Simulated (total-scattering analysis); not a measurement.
# Thermal motion in bcc V

432 atoms of bcc V were heated step by step at zero pressure. The method: classical molecular dynamics, Finnis-Sinclair V-Fe potential (Mendelev, file VFe_mm.eam.fs of the LAMMPS distribution). On the left stands the X-ray G(r) at three temperatures, each an average over 5.2 ps, on the right the mean square displacement along one direction.

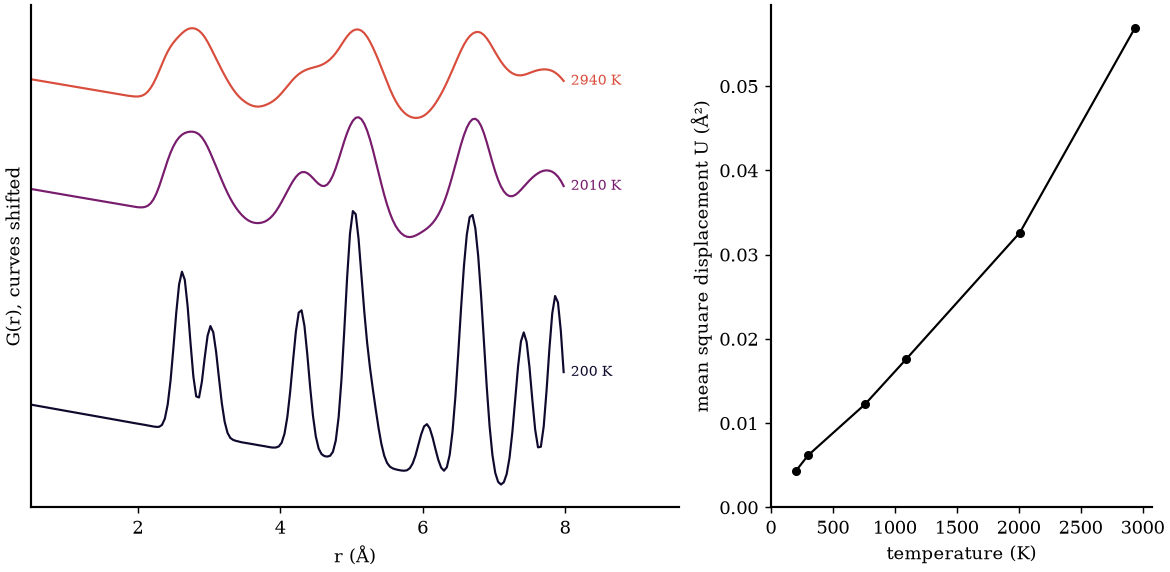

The peaks of G(r) are the distances between atoms; small ripples between them can come from the limited range of Q. Heating makes them wider and lower, since every atom swings further: U of V grows from 0.0043 Å² at 200 K to 0.057 Å² at 2940 K. Over that range T rises 14.7-fold and U 13.3-fold, in proportion, as for harmonic springs. The motion is classical, so U goes to zero with the temperature; real atoms keep their zero-point motion. None of the runs shown melted in its few picoseconds. A small perfect crystal without a surface can be heated well beyond its melting point before it melts.

Unless a measurement is named, the values are calculated.

Cost of the run (LAMMPS, dynamics of 29002 steps in all, V, 432 atoms): 14 s of wall time on 1 thread of AMD EPYC 9R14 (Zen 4), shared host.
